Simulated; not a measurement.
Consider C3H8MgSn.

The calculation's input:

```
crystal:
  periodic: [false, false, false]
  atoms:
    - {symbol: C, position_ang: [0.009051, 0.959586, -0.027510]}
    - {symbol: C, position_ang: [-1.197651, 1.197019, -0.621623]}
    - {symbol: C, position_ang: [-2.521289, 1.053863, -0.043863]}
    - {symbol: Mg, position_ang: [-0.341278, -1.349952, -0.718851]}
    - {symbol: Sn, position_ang: [-3.311299, -1.086288, -0.431710]}
    - {symbol: H, position_ang: [1.066036, -2.251606, -1.067682]}
    - {symbol: H, position_ang: [0.079663, 0.764750, 1.050036]}
    - {symbol: H, position_ang: [0.942917, 1.145631, -0.565012]}
    - {symbol: H, position_ang: [-1.175158, 1.476507, -1.685391]}
    - {symbol: H, position_ang: [-3.266342, 1.708758, -0.514634]}
    - {symbol: H, position_ang: [-2.547960, 1.153684, 1.050806]}
    - {symbol: H, position_ang: [-1.815927, -1.635643, 0.574915]}
    - {symbol: H, position_ang: [-2.039081, -1.244637, -1.806762]}
basis:
  gaussian:
    orbitals: def2-SVPD
hamiltonian:
  xc: {name: PBE0}
output:
  forces: true
  orbitals: {seedname: orbitals}
```

Launched as:

```sh
dft run input.yaml --threads 2 --pin off --max-ram 4350MiB --events-out events.jsonl --progress --plain --runs-dir runs
```

Geometry: PBE0-D3(BJ)/def2-SVP; core potentials replace the inner electrons of Sn.

These are results of isolated molecule in a Gaussian basis; Kohn-Sham density functional theory, functional PBE0, not measurements.

**What can the converged electron density and electron localisation function tell about the bonding?**

C–C (1.37 Å): ρ is about 2.1 e/Å³ halfway; the ELF peaks at about 0.95 between the atoms: a covalent bond.
C–H (1.09 Å): ρ is about 1.9 e/Å³ halfway; the ELF climbs to about 1 towards the hydrogen, as it does in any bond to H: a covalent bond by its length.
C–C (1.45 Å): ρ is about 1.9 e/Å³ halfway; the ELF peaks at about 0.95 between the atoms, as expected for a covalent bond.

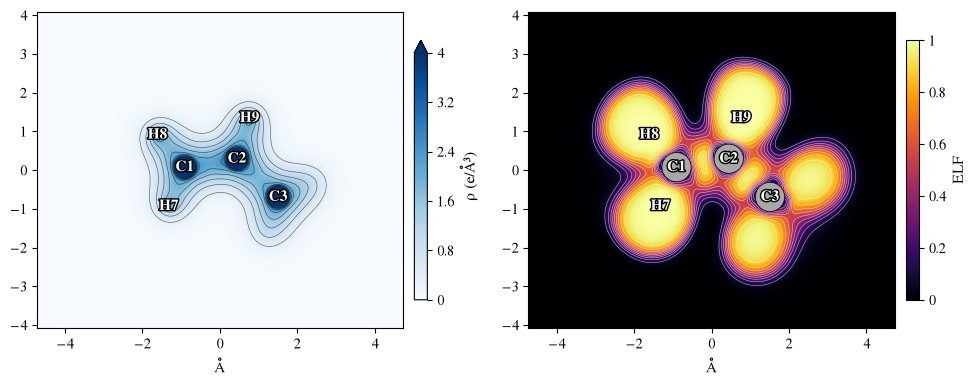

Computed electron density and electron localisation function on the plane of atoms C1, C2 and C3, in this order. Grey discs cover the atomic cores in the ELF map. 

The run behind this (13 atoms in its input) took 22 s of wall time on 2 threads of Intel Xeon at 2.5 GHz (Skylake/Cascade Lake). The host was shared, so the time is rough. The program was a development build.
